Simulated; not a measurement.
# What a change does: single-point calculation on CH₃AlNS

System: CH₃AlNS, charge +1.
Method of run 1: RKS PBE-D4/def2-TZVPP.

The geometry comes from this level: PBE0-D4/def2-TZVP. Text and figures count atoms from 1; the logs count them from 0 in places.

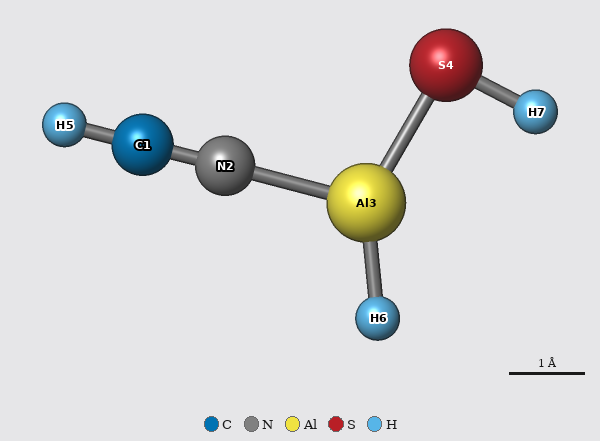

The structure (ball-and-stick view, seen at a tilt; atoms are numbered from 1 in the order of the input). Sticks mark near contacts.

**The input, run 1**
```yaml
crystal:
  periodic: [false, false, false]
  atoms:
    - {symbol: C, position_ang: [-0.559302, -2.101441, -0.480875]}
    - {symbol: N, position_ang: [-0.290437, -0.997923, -0.397660]}
    - {symbol: Al, position_ang: [0.168528, 0.894285, -0.268659]}
    - {symbol: S, position_ang: [0.553064, 1.244655, 1.794149]}
    - {symbol: H, position_ang: [-0.813840, -3.146381, -0.559283]}
    - {symbol: H, position_ang: [0.116536, 1.557621, -1.672246]}
    - {symbol: H, position_ang: [0.825431, 2.549174, 1.584573]}
basis:
  gaussian: {orbitals: def2-TZVPP}
total_charge: 1
hamiltonian: {xc: pbe, dispersion: d4}
```

Command:
```bash
dft run in.yaml --threads 2 --pin off --events-out ev --progress --plain --max-ram 4352MiB
```

Hardware: 2 threads of Arm Neoverse V2, 23 GiB of memory available, shared host.

**Output (run 1)**
```
Functional definition: PBE
  parameter kappa = 0.804
  parameter beta = 0.06672455060314922
  exchange = pbe_x(kappa = kappa, mu = beta*pi^2/3)
  correlation = pbe_c(beta = beta)
1065 factors; their error is unknown
mean field evaluation 1: about -19979.4649 eV, gradient 7.9e1 eV
mean field evaluation 2: about -19941.9422 eV, gradient 1.4e2 eV
mean field evaluation 4: about -19991.5142 eV, gradient 1.1e1 eV
mean field evaluation 8: about -19991.8251 eV, gradient 8.2e-2 eV
mean field evaluation 16: about -19991.8124 eV, gradient 6.9e-5 eV
mean field -19991.81242594 eV, -734.6855557162 hartree, gradient 6.9e-5 eV, S^2 0.000000; 0 other end points of the search recorded, 0 dependent functions left out
reference -19991.81246878 eV, -734.6855572903 hartree; 22, 22 occupied and 166, 166 virtual orbitals, 1065 factors
Total energy: -19991.93673939 eV, -734.6901241511 hartree
```

The input of run 2 differs as follows (lines with − go, lines with + come):
```diff
-    - {symbol: C, position_ang: [-0.559302, -2.101441, -0.480875]}
-    - {symbol: N, position_ang: [-0.290437, -0.997923, -0.397660]}
-    - {symbol: Al, position_ang: [0.168528, 0.894285, -0.268659]}
-    - {symbol: S, position_ang: [0.553064, 1.244655, 1.794149]}
-    - {symbol: H, position_ang: [-0.813840, -3.146381, -0.559283]}
-    - {symbol: H, position_ang: [0.116536, 1.557621, -1.672246]}
-    - {symbol: H, position_ang: [0.825431, 2.549174, 1.584573]}
+    - {symbol: C, position_ang: [-0.595689, -1.978899, 0.058259]}
+    - {symbol: N, position_ang: [-0.264976, -0.756237, 0.008349]}
+    - {symbol: Al, position_ang: [0.158832, 0.933076, -0.667972]}
+    - {symbol: S, position_ang: [0.101633, 0.314351, 1.371426]}
+    - {symbol: H, position_ang: [-0.788700, -2.499018, -0.876370]}
+    - {symbol: H, position_ang: [0.307529, 1.741554, -1.980881]}
+    - {symbol: H, position_ang: [-0.688361, -2.508599, 1.003959]}
```

What does this change do to the results?

With the same method and basis, run 2 lies 18.8 kcal/mol higher.

**Output (run 2)**
```
Functional definition: PBE
  parameter kappa = 0.804
  parameter beta = 0.06672455060314922
  exchange = pbe_x(kappa = kappa, mu = beta*pi^2/3)
  correlation = pbe_c(beta = beta)
1065 factors; their error is unknown
mean field evaluation 1: about -19958.3159 eV, gradient 1.2e2 eV
mean field evaluation 2: about -19636.4159 eV, gradient 2.8e2 eV
mean field evaluation 4: about -19986.5562 eV, gradient 4.0e1 eV
mean field evaluation 8: about -19990.9967 eV, gradient 5.4e-1 eV
mean field evaluation 16: about -19990.9785 eV, gradient 2.1e-4 eV
mean field -19990.97850629 eV, -734.6549097343 hartree, gradient 4.2e-5 eV, S^2 0.000000; 0 other end points of the search recorded, 0 dependent functions left out
reference -19990.97854787 eV, -734.6549112622 hartree; 22, 22 occupied and 166, 166 virtual orbitals, 1065 factors
Total energy: -19991.12145523 eV, -734.6601630108 hartree
```

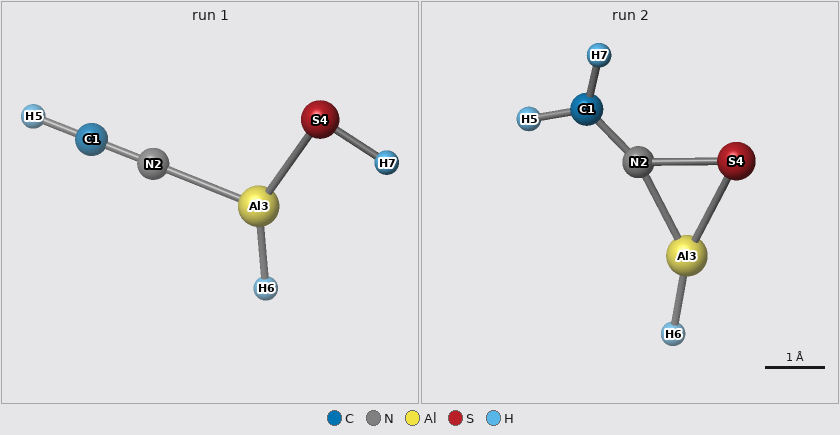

The two input geometries at one scale (ball-and-stick view, seen at a tilt). H7 moves most after the best rigid fit: 3.99 Å. Largest moves by element: H 3.99 Å, C 1.55 Å, N 1.18 Å, Al 0.93 Å, S 0.81 Å. Among the contacts that change: C1–H7 5.274 → 1.088 Å, S4–H7 1.349 → 2.954 Å, N2–S4 3.247 → 1.772 Å, C1–N2 1.139 → 1.268 Å.

**The two runs side by side**

```tsv
quantity	run 1	run 2
outcome	converged	converged
total energy (hartree)	−734.690124	−734.660163
basis functions	188	188
wall time (shared host)	2.1 s	1.9 s
```
